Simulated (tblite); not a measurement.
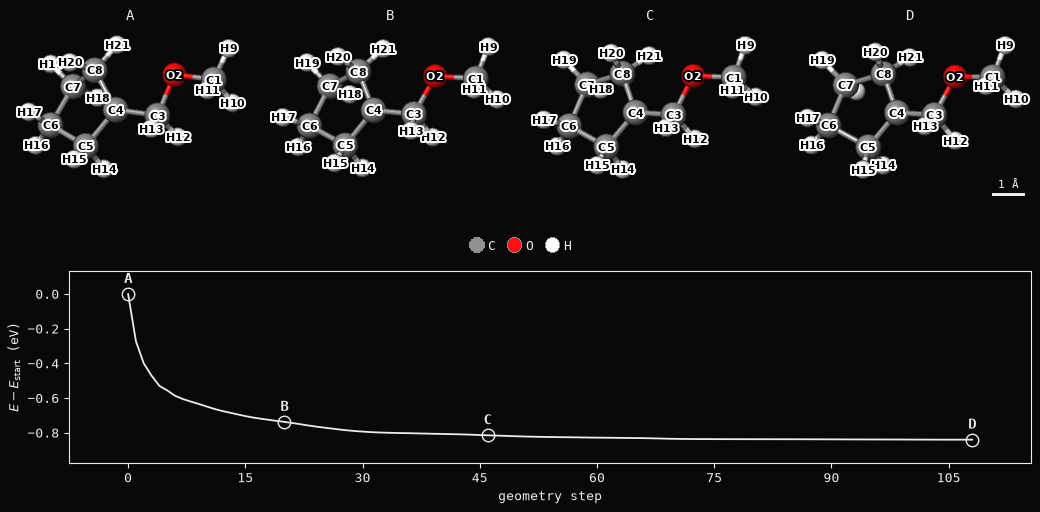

Frames of a relaxation of C$_{7}$H$_{13}$O (charge +1), marked on the history of the run. Style: ball-and-stick. Shown from a free direction.

Theory: GFN2-xTB geometry optimisation, gas phase in tblite 0.8.0. 

**What happens along the run?**

The energy falls by 0.839 eV in 108 geometry steps. The largest move after the best rigid fit is that of H20, 0.90 Å. Largest moves by element: H 0.90 Å, C 0.42 Å, O 0.07 Å. Near-neighbour distances that change, for instance: C4–C5 1.519 → 1.458 Å, C4–C8 1.488 → 1.445 Å, C3–C4 1.492 → 1.456 Å, C1–H11 1.117 → 1.093 Å. Among the angles between lasting bonds that change: H20–C8–H21 114.7° → 102.1°, C1–O2–C3 105.7° → 114.5°, H12–C3–H13 111.5° → 103.8°. Groups turn about C4–C8 by about 30°, C7–C8 by about 30°, C4–C5 by about 25°. The run took 0.76 s on 1 thread of Arm Neoverse V1, with other jobs on the host. From step 0 to 20: H20 moves most (0.33 Å), energy −0.737 eV. From step 20 to 46: H20 moves most (0.43 Å), energy −0.077 eV. From step 46 to 108: H atoms move most (0.28 Å), energy −0.025 eV.
